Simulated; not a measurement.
**Single-point calculation of C2F3Si**

- system: C2F3Si, multiplicity 2, SMILES [C]#C[Si](F)(F)F
- method: SVWN5/def2-SVP, UKS

The geometry was optimised with wB97X-V/def2-SVP.

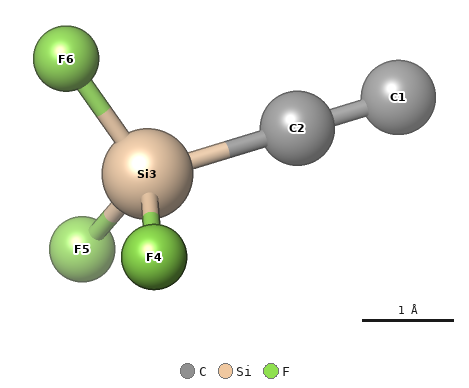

*The structure (ball-and-stick view, seen at a tilt; atoms are numbered from 1 in the order of the input).*

Bond lengths as drawn: C–C 1.22 Å, C–Si 1.81 Å and F–Si 1.60 Å.

Key numbers

- outcome: converged
- total energy: −661.113186 hartree
- basis functions: 88
- ⟨S²⟩: 0.773
- SCF solution under orbital rotations: stable
- hardware: 1 thread of Arm Neoverse V1, 24 GiB of memory available, shared host
- wall time: 3 s
- peak memory: 0.11 GiB

Input
```yaml
crystal:
  periodic: [false, false, false]
  atoms:
    - symbol: C
      position_ang: [-0.333469, -2.383926, 0.710125]
    - symbol: C
      position_ang: [-0.167741, -1.228221, 0.360530]
    - symbol: Si
      position_ang: [0.078404, 0.487123, -0.158271]
    - symbol: F
      position_ang: [-1.030165, 0.916921, -1.223972]
    - symbol: F
      position_ang: [1.515933, 0.671112, -0.828364]
    - symbol: F
      position_ang: [-0.020963, 1.472990, 1.093751]
basis:
  gaussian: {orbitals: def2-SVP}
magnetization: {spin_polarized: true, initial_magnetization: 1}
hamiltonian: {xc: {name: SVWN5}}
```

Launched with:
```bash
dft run input.yaml --threads 1 --pin off --max-ram 3480MiB --events-out events.jsonl --progress --plain --runs-dir runs
```

Log
```
Functional definition: SVWN5
  name "SVWN5"
  exchange = slater_x
  correlation = vwn5_c
956 factors; their error is unknown
mean field evaluation 1: about -17982.2793 eV, gradient 4.4e1 eV
mean field evaluation 2: about -17962.5010 eV, gradient 7.8e1 eV
mean field evaluation 4: about -17989.7566 eV, gradient 5.1e0 eV
mean field evaluation 8: about -17989.8700 eV, gradient 1.9e-1 eV
mean field evaluation 16: about -17989.8062 eV, gradient 3.9e-4 eV
mean field evaluation 32: about -17989.7667 eV, gradient 1.4e0 eV
mean field -17989.80622332 eV, -661.1131847783 hartree, gradient 2.8e-5 eV, S^2 0.772882; 4 other end points of the search recorded, 0 dependent functions left out
reference -17989.80624823 eV, -661.1131856940 hartree; 27, 26 occupied and 61, 62 virtual orbitals, 956 factors
Total energy: -17989.80624823 eV, -661.1131856940 hartree
```
